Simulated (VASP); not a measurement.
# GaAs: time-dependent DFT spectra, part 2 of 3

Aim: the absorption of GaAs from time-dependent DFT with and without exact exchange. The cell is of the zinc-blende type, one of the forms listed for this formula. The start is a cell from a database of measured crystal structures.

VASP 6.6.1, plane waves and PAW; the level of theory is named at each step.

So far. Step 3 (Empty bands, functional LDA): WAVECAR now holds 32 bands for 18 electrons. Its independent-particle dielectric tensor has xx, yy, zz = 133.7, 133.7, 133.7 on this mesh, which isn't tested for convergence in mesh or bands and lacks local fields. A value this large is set by the few k points at the smallest gap, and it enters the screening of any GW step.

## Step 4: Casida equation on LDA

This step: time-dependent LDA, Casida form; plane waves and PAW (As, Ga_d) (VASP 6.6.1).

The Casida equation, in the Tamm-Dancoff approximation (ANTIRES = 0), couples the pairs by a local exchange-correlation kernel; a semilocal kernel is short-ranged. On this coarse mesh the spectra break into peaks of single stars of k points, and those at the smallest gap weigh too much.

Contents of INCAR:

```
SYSTEM = GaAs
PREC = Accurate
ENCUT = 300
ISMEAR = 0
SIGMA = 0.01
LREAL = .FALSE.
GGA = CA
NBANDS = 32
ALGO = TDHF
NBANDSO = 4
NBANDSV = 4
OMEGAMAX = 25
NEDOS = 1000
CSHIFT = 0.1
PRECFOCK = Fast
LWAVE = .FALSE.
LCHARG = .FALSE.
ANTIRES = 0
LFXC = .TRUE.
LADDER = .FALSE.
```

Contents of POSCAR:

```
GaAs
1.0
    0.0000000000      2.8268500000      2.8268500000
    2.8268500000      0.0000000000      2.8268500000
    2.8268500000      2.8268500000      0.0000000000
As Ga
1 1
Direct
    0.7500000000      0.7500000000      0.7500000000
    0.0000000000      0.0000000000      0.0000000000
```

Contents of KPOINTS:

```
Automatic mesh
0
Gamma
6 6 6
0 0 0
```

PAW data sets: As and Ga_d (PBE family, release 64).

The run is started by

```console
mpirun -np 8 vasp_std
```

The program printed:

```text
[banner, memory and clock lines left out]
running    8 mpi-ranks, on    1 nodes
 distrk:  each k-point on    8 cores,    1 groups
 distr:  one band on    1 cores,    8 groups

 POSCAR found type information on POSCAR AsGa
 POSCAR found :  2 types and       2 ions
|                                                                             |
|           W    W    AA    RRRRR   N    N  II  N    N   GGGG   !!!           |
|           W    W   A  A   R    R  NN   N  II  NN   N  G    G  !!!           |
|           W    W  A    A  R    R  N N  N  II  N N  N  G       !!!           |
|           W WW W  AAAAAA  RRRRR   N  N N  II  N  N N  G  GGG   !            |
|           WW  WW  A    A  R   R   N   NN  II  N   NN  G    G                |
|           W    W  A    A  R    R  N    N  II  N    N   GGGG   !!!           |
|                                                                             |
|     For optimal performance we recommend to set                             |
|       NCORE = 2 up to number-of-cores-per-socket                            |
|     NCORE specifies how many cores store one orbital (NPAR=cpu/NCORE).      |
|     This setting can greatly improve the performance of VASP for DFT.       |
|     The default, NCORE=1 might be grossly inefficient on modern             |
|     multi-core architectures or massively parallel machines. Do your        |
|     Unfortunately you need to use the default for GW and RPA                |
|     calculations (for HF NCORE is supported but not extensively tested      |
|     yet).                                                                   |
|                                                                             |

|                                                                             |
|               ----> ADVICE to this user running VASP <----                  |
|                                                                             |
|     You enforced a specific xc type in the INCAR file but a different       |
|     [... a line on the potential file left out ...]
|     I HOPE YOU KNOW WHAT YOU ARE DOING!                                     |
|                                                                             |

|                                                                             |
|           W    W    AA    RRRRR   N    N  II  N    N   GGGG   !!!           |
|           W    W   A  A   R    R  NN   N  II  NN   N  G    G  !!!           |
|           W    W  A    A  R    R  N N  N  II  N N  N  G       !!!           |
|           W WW W  AAAAAA  RRRRR   N  N N  II  N  N N  G  GGG   !            |
|           WW  WW  A    A  R   R   N   NN  II  N   NN  G    G                |
|           W    W  A    A  R    R  N    N  II  N    N   GGGG   !!!           |
|                                                                             |
|     The default for ENCUTGWSOFT is different in this version of VASP.       |
|     please manually set ENCUTGWSOFT =200 in the INCAR file.                 |
|                                                                             |

 LDA part: xc-table for (Slater(with rela. corr.)+CA(PZ))
 , standard interpolation
 found WAVECAR, reading the header
 POSCAR, INCAR and KPOINTS ok, starting setup
 FFT: planning ... GRIDC
 FFT: planning ... GRID_SOFT
 FFT: planning ... GRID
 reading WAVECAR
 the WAVECAR file was read successfully
 initial charge from wavefunction
 available memory per node:     52.12 GB, setting MAXMEM to     53367

 The Fermi energy was updated, please check that it is located mid-gap
 values below the HOMO (VB) or above the LUMO (CB) will cause erroneous energies
 E-fermi :   3.8201

 the WAVEDER file was read successfully
 responsefunction array rank=     304
 LDA part: xc-table for (Slater(with rela. corr.)+CA(PZ))
 , standard interpolation

 min. memory requirement per mpi rank     73.1 MB, per node    585.0 MB

 Doing            0  frequencies on each core in blocks of            0
 parallelization over k-points
 Using distributed matrix
 Using distributed eigensolver
 allocating two-electron 4 orbital integral table    4    4    4    4
 BSE setting up matrix
 available memory per node:     52.20 GB, setting MAXMEM to     53448
 Calculate matrix elements of the BSE Hamiltonian:
 Workload is divided into blocks of two-electron 4 orbital integrals computed in
  parallel.
 Each block/integral has dimensions  of (   4,   4,   4,   4) orbitals
 Total number of blocks/integrals:                23436
 Number of spins:                                     1
 Number of kpoints:                                 216
 Spin channel:                                        1
  Number of blocks of unoccupied bands:               1
  Number of blocks of occupied bands:                 1
 Number of rows/columns of blocks:                  216

                                                        Time (sec)
               Integrals                 Ranks       Real         CPU
  [         1 -       1728/     23436]     8         0.52        0.00
  [      1729 -       3456/     23436]     8         1.11        0.00
  [      3457 -       5184/     23436]     8         1.74        0.00
  [      5185 -       6912/     23436]     8         2.25        0.00
  [      6913 -       8640/     23436]     8         2.81        0.00
  [      8641 -      10368/     23436]     8         3.31        0.00
  [     10369 -      12096/     23436]     8         3.75        0.00
  [     12097 -      13824/     23436]     8         4.22        0.00
  [     13825 -      15552/     23436]     8         4.63        0.00
  [     15553 -      17280/     23436]     8         5.04        0.00
  [     17281 -      19008/     23436]     8         5.43        0.00
  [     19009 -      20736/     23436]     8         5.75        0.00
  [     20737 -      22464/     23436]     8         6.06        0.00
  [     22465 -      23328/     23436]     8         6.23        0.00
  [     23329 -      23436/     23436]     8         6.27        0.00

 BSE redistributing all elements
 BSE diagonalizing matrix PDSYEVX_ZHEEVX_DESC
 BSE calculating oscillator strength
```

Run time: 11 s. Hardware: 8 MPI ranks of Intel Xeon 6975P-C (Granite Rapids), shared host; peak memory 2 GiB.

OUTCAR, selected parts (step 4):

```text
The static configuration has the point symmetry T_d .

 Found     16 irreducible k-points:

   k-points           NKPTS =     16   k-points in BZ     NKDIM =    216   number of bands    NBANDS=     32

   NELECT =      18.0000    total number of electrons

 E-fermi :   3.8201

[... 7 parts as in an earlier step ...]
```

Numbers from this step:

| Quantity | Value |
| --- | --- |
| lowest excitation | 0.3382 eV |

The imaginary dielectric function, xx has structure finer than the step of the table below, so its rows give means over 2 eV, whole bins alone (the curve runs from 0 to 25 eV). Peaks (eV: height): 0.4: 184, 2.0: 70.2, 4.1: 43.4.

From 4 filled and 4 empty bands alone, without any pair above OMEGAMAX = 25 eV, so strength is missing wherever others contribute; lines are broadened by CSHIFT, which also makes the tail under the first line. The imaginary dielectric function, xx by photon energy; means over each step:

```tsv
photon energy (eV)	imaginary dielectric function, xx
2	15.0
4	18.1
6	6.73
8	3.41
10	1.16
12	0.409
14	0.285
16	0.142
18	0.0951
20	0.0211
22	0.00652
```

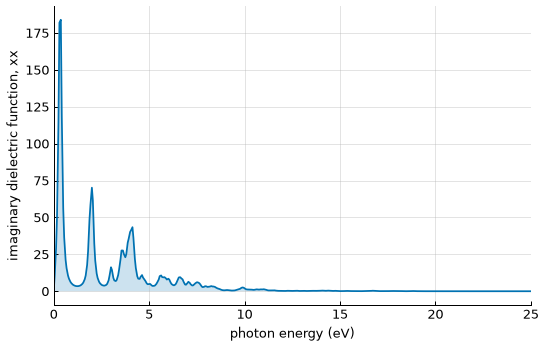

Imaginary dielectric function, xx, plotted against photon energy.

The lowest excitation lies at 0.338 eV, +4 meV against the direct gap of these orbitals. Peak heights aren't converged with the mesh, least of all at the onset.

## Step 5: Random-phase approximation on LDA

This step: RPA spectrum on LDA; plane waves and PAW (As, Ga_d) (VASP 6.6.1).

With the exchange-correlation kernel off, only the local fields remain: the random-phase approximation.

INCAR: that of step 4 with these lines changed.

```diff
@@ -18,3 +18,3 @@
 ANTIRES = 0
-LFXC = .TRUE.
+LFXC = .FALSE.
 LADDER = .FALSE.
```

POSCAR is that of step 4.

KPOINTS is that of step 4.

The run is started by

```console
mpirun -np 8 vasp_std
```

The program printed:

```text
[banner, memory and clock lines left out]
 LDA part: xc-table for (Slater(with rela. corr.)+CA(PZ))
 , standard interpolation
 found WAVECAR, reading the header
 POSCAR, INCAR and KPOINTS ok, starting setup
 FFT: planning ... GRIDC
 FFT: planning ... GRID_SOFT
 FFT: planning ... GRID
 reading WAVECAR
 the WAVECAR file was read successfully
 initial charge from wavefunction
 available memory per node:     56.30 GB, setting MAXMEM to     57655

 Doing            0  frequencies on each core in blocks of            0
 parallelization over k-points
 Using distributed matrix
 Using distributed eigensolver
 allocating two-electron 4 orbital integral table    4    4    4    4
 BSE setting up matrix
 available memory per node:     56.27 GB, setting MAXMEM to     57618
 Calculate matrix elements of the BSE Hamiltonian:
 Workload is divided into blocks of two-electron 4 orbital integrals computed in
  parallel.
 Each block/integral has dimensions  of (   4,   4,   4,   4) orbitals
 Total number of blocks/integrals:                23436
 Number of spins:                                     1
 Number of kpoints:                                 216
 Spin channel:                                        1
  Number of blocks of unoccupied bands:               1
  Number of blocks of occupied bands:                 1
 Number of rows/columns of blocks:                  216

                                                        Time (sec)
               Integrals                 Ranks       Real         CPU
  [         1 -       1728/     23436]     8         0.28        0.00
  [      1729 -       3456/     23436]     8         0.57        0.00
  [      3457 -       5184/     23436]     8         0.86        0.00
  [      5185 -       6912/     23436]     8         1.16        0.00
  [      6913 -       8640/     23436]     8         1.48        0.00
  [      8641 -      10368/     23436]     8         1.77        0.00
  [     10369 -      12096/     23436]     8         2.18        0.00
  [     12097 -      13824/     23436]     8         2.49        0.00
  [     13825 -      15552/     23436]     8         2.80        0.00
  [     15553 -      17280/     23436]     8         3.16        0.00
  [     17281 -      19008/     23436]     8         3.42        0.00
  [     19009 -      20736/     23436]     8         3.81        0.00
  [     20737 -      22464/     23436]     8         4.23        0.00
  [     22465 -      23328/     23436]     8         4.42        0.00
  [     23329 -      23436/     23436]     8         4.47        0.00

[... 8 parts as in an earlier step ...]
```

The job ended after 9.4 s (8 MPI ranks; peak memory 2 GiB; 62 s of CPU time).

OUTCAR, selected parts (step 5):

```text
   NELECT =      18.0000    total number of electrons

 E-fermi :   3.8201

[... 8 parts as in an earlier step ...]

[... 2 further parts left out ...]
```

This step gave:

```yaml
lowest_excitation: 0.34 eV
```

The imaginary dielectric function, xx has structure finer than the step of the table below, so its rows give means over 2 eV, whole bins alone (the curve runs from 0 to 25 eV). Peaks (eV: height): 0.4: 185, 2.0: 68.6, 4.1: 46.4.

From 4 filled and 4 empty bands alone, without any pair above OMEGAMAX = 25 eV, so strength is missing wherever others contribute; lines are broadened by CSHIFT, which also makes the tail under the first line. Table of imaginary dielectric function, xx by photon energy; means over each step:

```tsv
photon energy (eV)	imaginary dielectric function, xx
2	14.5
4	17.7
6	6.71
8	4.06
10	1.38
12	0.597
14	0.355
16	0.181
18	0.144
20	0.0406
22	0.00740
```

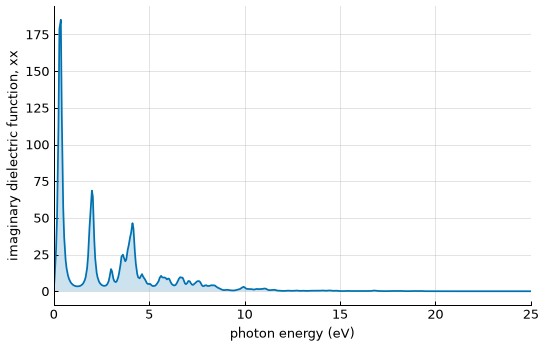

Imaginary dielectric function, xx, plotted against photon energy.

The lowest excitation lies at 0.340 eV, +6 meV against the direct gap of these orbitals. Peak heights aren't converged with the mesh, least of all at the onset.

## Step 6: Orbitals for ground state at HSE06

This step: LDA; plane waves and PAW (As, Ga_d) (VASP 6.6.1).

A hybrid converges faster from good orbitals, so a cheap LDA run writes WAVECAR first.

Contents of INCAR:

```
SYSTEM = GaAs
PREC = Accurate
ENCUT = 300
EDIFF = 1E-05
NELM = 100
ISMEAR = 0
SIGMA = 0.01
LREAL = .FALSE.
ALGO = Normal
GGA = CA
NBANDS = 15
LORBIT = 11
LWAVE = .TRUE.
LCHARG = .FALSE.
KPAR = 8
```

POSCAR is that of step 5.

KPOINTS is that of step 5.

The run is started by

```console
mpirun -np 8 vasp_std
```

The program printed:

```text
[banner, memory and clock lines left out]
running    8 mpi-ranks, on    1 nodes
 distrk:  each k-point on    1 cores,    8 groups
 distr:  one band on    1 cores,    1 groups

 POSCAR found type information on POSCAR AsGa
 POSCAR found :  2 types and       2 ions
 [... a notice as in an earlier step ...]

 [... a notice as in an earlier step ...]

 LDA part: xc-table for (Slater(with rela. corr.)+CA(PZ))
 , standard interpolation
 POSCAR, INCAR and KPOINTS ok, starting setup
 FFT: planning ... GRIDC
 FFT: planning ... GRID_SOFT
 FFT: planning ... GRID
 WAVECAR not read
 entering main loop
       N       E                     dE             d eps       ncg     rms          rms(c)
[... 9 cycles as in an earlier step ...]
DAV:  10    -0.965562451057E+01   -0.91130E-05   -0.43334E-05   606   0.660E-02
   1 F= -.96556245E+01 E0= -.96556245E+01  d E =-.331609E-42
 writing wavefunctions
```

The job ended after 1.4 s (8 MPI ranks; peak memory 0.91 GiB).

From OUTCAR (step 6):

```text
   NELECT =      18.0000    total number of electrons

 E-fermi :   3.7456

 k-point     1 :       0.0000    0.0000    0.0000
  band No.  band energies     occupation
    ...
      5     -11.0979      2.00000
      6      -9.1219      2.00000
      7       3.6516      2.00000
      8       3.6516      2.00000
      9       3.6516      2.00000
     10       3.9860      0.00000
     11       7.3110      0.00000
     12       7.3110      0.00000
     13       7.3110      0.00000
     14      10.9814      0.00000
    ...

  Total       -0.3858780     -0.3858780     -0.3858780     -0.0000000      0.0000000     -0.0000000
  in kB      -13.6842917    -13.6842917    -13.6842917     -0.0000000      0.0000000     -0.0000000
  external PRESSURE =     -13.6842917 kB  Pullay stress =       0.0000000 kB

 POSITION                                       TOTAL-FORCE (eV/Angst)
 -----------------------------------------------------------------------------------
      4.24027      4.24027      4.24027        -0.000000     -0.000000     -0.000000
      0.00000      0.00000      0.00000         0.000000      0.000000      0.000000
 -----------------------------------------------------------------------------------
    total drift:                               -0.000003     -0.000003     -0.000002

  FREE ENERGIE OF THE ION-ELECTRON SYSTEM (eV)
  ---------------------------------------------------
  free  energy   TOTEN  =        -9.6556245106 eV

  energy  without entropy=       -9.6556245106  energy(sigma->0) =       -9.65562451

[... 8 parts as in an earlier step ...]

[... 9 further parts left out ...]
```

This step gave:

| Property | Result |
| --- | --- |
| Fermi energy | 3.746 eV |
| pressure | -1.368 GPa |
| gap on the k-mesh | 0.3344 eV |
| least direct gap on the k-mesh | 0.3344 eV |

The run ends at a pressure of -1.37 GPa.

## Step 7: Ground state at HSE06

This step: HSE06; plane waves and PAW (As, Ga_d) (VASP 6.6.1).

Many-body steps start from the orbitals of a self-consistent run, here HSE06. A small SIGMA keeps every occupation at zero or full.

Contents of INCAR:

```
SYSTEM = GaAs
PREC = Accurate
ENCUT = 300
EDIFF = 1E-08
NELM = 100
ISMEAR = 0
SIGMA = 0.01
LREAL = .FALSE.
ALGO = Normal
LHFCALC = .TRUE.
AEXX = 0.25
GGA = PE
HFSCREEN = 0.2
LASPH = .TRUE.
NBANDS = 15
PRECFOCK = Fast
LORBIT = 11
LWAVE = .TRUE.
LCHARG = .FALSE.
KPAR = 8
```

POSCAR is that of step 6.

KPOINTS is that of step 6.

The WAVECAR or CHGCAR of an earlier step is read.

The run is started by

```console
mpirun -np 8 vasp_std
```

The program printed:

```text
[banner, memory and clock lines left out]
running    8 mpi-ranks, on    1 nodes
 distrk:  each k-point on    1 cores,    8 groups
 distr:  one band on    1 cores,    1 groups

 POSCAR found type information on POSCAR AsGa
 POSCAR found :  2 types and       2 ions
 [... a notice as in an earlier step ...]

 LDA part: xc-table for (Slater+PW92), standard interpolation
 found WAVECAR, reading the header
 POSCAR, INCAR and KPOINTS ok, starting setup
 FFT: planning ... GRIDC
 FFT: planning ... GRID_SOFT
 FFT: planning ... GRID
 reading WAVECAR
 the WAVECAR file was read successfully
 initial charge from wavefunction
 entering main loop
       N       E                     dE             d eps       ncg     rms          rms(c)
DAV:   1    -0.988391126900E+01   -0.98839E+01   -0.12922E+00   697   0.210E+01    0.228E+00
DAV:   2    -0.987667727736E+01    0.72340E-02   -0.72933E-02   628   0.411E+00    0.162E+00
DAV:   3    -0.987247556141E+01    0.42017E-02   -0.98368E-03   655   0.168E+00    0.949E-01
DAV:   4    -0.987151845845E+01    0.95710E-03   -0.15488E-03   614   0.430E-01    0.528E-01
DAV:   5    -0.987126689139E+01    0.25157E-03   -0.27366E-04   543   0.131E-01    0.300E-01
DAV:   6    -0.987119974609E+01    0.67145E-04   -0.53974E-05   613   0.613E-02    0.168E-01
DAV:   7    -0.987117701061E+01    0.22735E-04   -0.10854E-05   550   0.293E-02    0.924E-02
DAV:   8    -0.987116941123E+01    0.75994E-05   -0.34081E-06   606   0.144E-02    0.498E-02
DAV:   9    -0.987116704502E+01    0.23662E-05   -0.12894E-06   578   0.746E-03    0.264E-02
DAV:  10    -0.987116646774E+01    0.57728E-06   -0.46505E-07   613   0.433E-03    0.138E-02
DAV:  11    -0.987116629157E+01    0.17617E-06   -0.17038E-07   585   0.263E-03    0.714E-03
DAV:  12    -0.987116633349E+01   -0.41915E-07   -0.66342E-08   606   0.165E-03    0.363E-03
DAV:  13    -0.987116641083E+01   -0.77343E-07   -0.26638E-08   585   0.104E-03    0.184E-03
DAV:  14    -0.987116647579E+01   -0.64965E-07   -0.10922E-08   527   0.667E-04    0.939E-04
DAV:  15    -0.987116652155E+01   -0.45756E-07   -0.48741E-09   436   0.467E-04    0.502E-04
DAV:  16    -0.987116654476E+01   -0.23209E-07   -0.23731E-09   408   0.337E-04    0.294E-04
DAV:  17    -0.987116655703E+01   -0.12268E-07   -0.12405E-09   303   0.255E-04    0.194E-04
DAV:  18    -0.987116656378E+01   -0.67507E-08   -0.63680E-10   296   0.191E-04
   1 F= -.98711666E+01 E0= -.98711666E+01  d E =-.433304E-21
 writing wavefunctions
```

It took 76 s on 8 MPI ranks; peak memory 1.7 GiB.

Parts of OUTCAR (step 7):

```text
   k-points           NKPTS =     16   k-points in BZ     NKDIM =    216   number of bands    NBANDS=     15

   NELECT =      18.0000    total number of electrons

  exchange ACFDT corr.  =         0.00000000  see jH, gK, PRB 81, 115126

 E-fermi :   3.5624

 k-point     1 :       0.0000    0.0000    0.0000
  band No.  band energies     occupation
    ...
      5     -13.7801      2.00000
      6     -10.4713      2.00000
      7       3.4994      2.00000
      8       3.4994      2.00000
      9       3.4994      2.00000
     10       4.9305      0.00000
     11       8.0584      0.00000
     12       8.0584      0.00000
     13       8.0584      0.00000
     14      12.0929      0.00000
    ...

 POSITION                                       TOTAL-FORCE (eV/Angst)
 -----------------------------------------------------------------------------------
      4.24027      4.24027      4.24027         0.000000      0.000000      0.000000
      0.00000      0.00000      0.00000        -0.000000     -0.000000     -0.000000
 -----------------------------------------------------------------------------------
    total drift:                               -0.000010     -0.000005     -0.000006

  FREE ENERGIE OF THE ION-ELECTRON SYSTEM (eV)
  ---------------------------------------------------
  free  energy   TOTEN  =        -9.8711665638 eV

  energy  without entropy=       -9.8711665638  energy(sigma->0) =       -9.87116656

[... 7 parts as in an earlier step ...]

[... 9 further parts left out ...]
```

The PAW data sets were made with PBE, which is usual practice but a small mismatch for other functionals.

This step gave:

| Quantity | Value |
| --- | --- |
| free energy (TOTEN) | -9.871 eV |
| Fermi energy | 3.562 eV |
| gap on the k-mesh | 1.431 eV |
| least direct gap on the k-mesh | 1.431 eV |

(Continued in part 3 of 3.)

[Lines on the potential files, build, host, timing and source positions are cut from VASP's logs without a mark.]

[Logs are printed without paths, hosts, clocks, repeated set-up lines and the standing remarks that a program may print on its own settings, such as how far it seeks lower states.]

[Hosts, paths, dates, database ids (printed as entryN), source tags and the programs' standing remarks are cut or masked in the printed files.]

[Pressures printed for these runs are not shown converged in the cutoff: they can be off by several GPa and have the wrong sign.]

[In band tables of VASP the shares of atoms and orbitals are scaled to a sum of 1 inside the atoms' spheres.]
